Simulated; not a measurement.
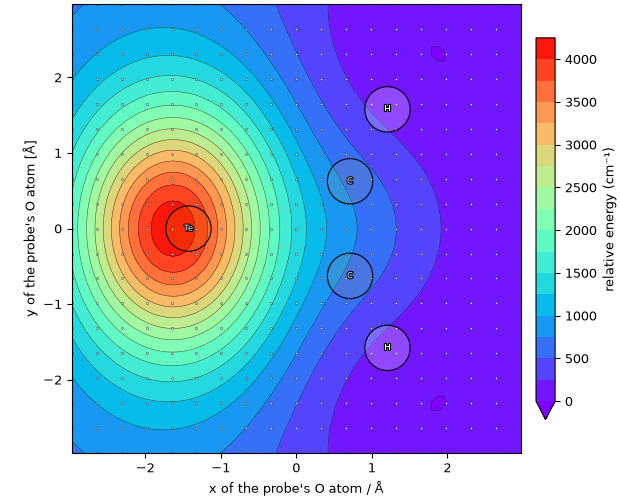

C₂H₂Te (SMILES C1=C[Te]1) with the probe H2O. 
- The probe is moved over a plane parallel to the molecule's main plane, 3.10 Å above it.
- The first coordinate is: x of the probe's O atom; the second: y of the probe's O atom.
- Nothing is relaxed (molecule and probe rigid, the probe upright with O nearest the plane).
- The grid has 19 × 19 points; 190 points were computed and 171 follow by symmetry.
- Points are written as (first, second).
- Energies: cm⁻¹, counted from the lowest grid point.
- This map comes from RHF/def2-SVPD.

Drawn: filled contours, dots at the grid points, labelled circles for the molecule's atoms, projected on the plane. Between grid points the surface is interpolated.

The lowest grid point is at (1.98 Å, −2.31 Å); the map holds 2 wells of about this depth. No other kind of well shows on this grid. The highest grid point, (−1.65 Å, 0.00 Å), lies 4182 cm⁻¹ above the lowest. On the interpolated surface the easiest way out of the lowest well to a well of about the same depth near (1.98 Å, 2.31 Å) passes a barrier of about 103 cm⁻¹. Fitted over the points near the minimum, the curvatures are about 0.018 and 0.038 eV/Å² along the soft and the stiff direction.

The level of theory is changed to RKS PBE-D4/def2-SVPD; with it change the reference geometry, relaxed at the new level; the new grid has 11 × 13 points.

**How does the landscape change?**

The minimum (interpolated where it lies between grid points) moves from about (1.88 Å, −2.31 Å) to about (1.62 Å, −1.74 Å). The easiest pass out of the lowest well goes from about 103 to about 34 cm⁻¹ on the interpolated surfaces.

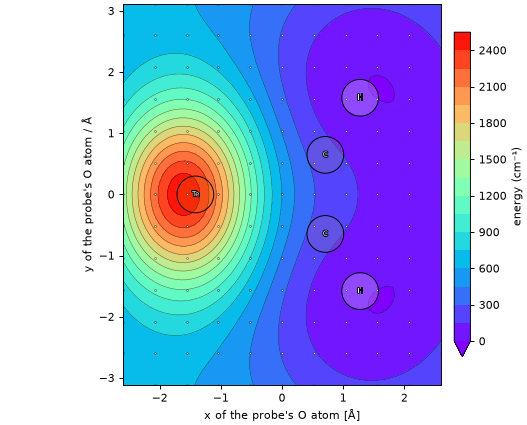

The map after the change, on a colour scale of its own. In the figure: filled contours, dots at the grid points, labelled circles for the molecule's atoms, projected on the plane. Between grid points the surface is interpolated.

Run times: of two timed runs behind this (inputs of 8 atoms), the shorter took 11 min of wall time and the longer 23 min, on one thread of Arm Neoverse N1. Launch command: `dft run input.yaml --threads 1 --pin off --max-ram 2560MiB --backend cpu --events-out ev --progress --plain --runs-dir out`. The hosts were shared with other jobs. The program was a development build.
